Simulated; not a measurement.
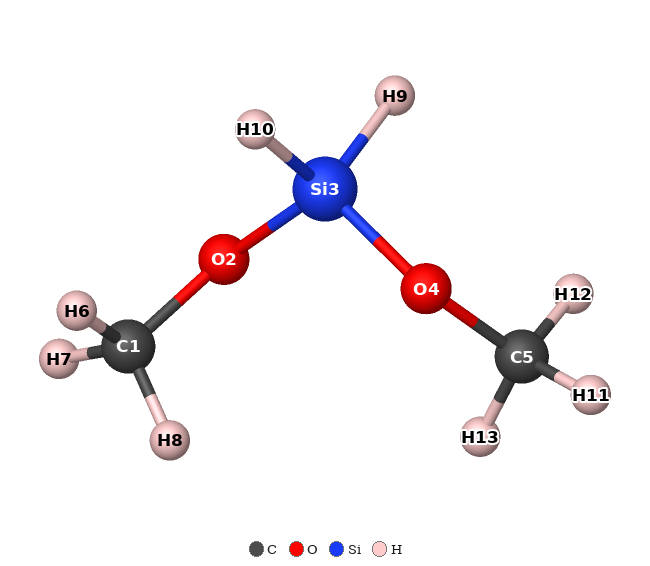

Sticks follow a distance rule. Harmonic vibrations computed with RKS PBE0-D4/def2-TZVP at a stationary point of the same level.

Q: Minimum or transition state?

A: A minimum: no imaginary frequency, and the lowest mode lies at 54 cm⁻¹.

Q: List the wavenumbers.

A: 33 modes: 54, 77, 78, 116, 187, 236, 368, 692, 739, 782, 812, 932, 944, 1150, 1152, 1183, 1183, 1217, 1218, 1481, 1482, 1493, 1494, 1499, 1499, 2238, 2242, 3017, 3017, 3081, 3082, 3121, 3121 cm⁻¹.

Time and hardware: the PBE0-D4/def2-TZVP vibrational analysis behind this (13 atoms in its input) took 3.4 min on 4 threads of Intel Xeon Platinum 8259CL. The host was shared with other jobs. The program was a development build.
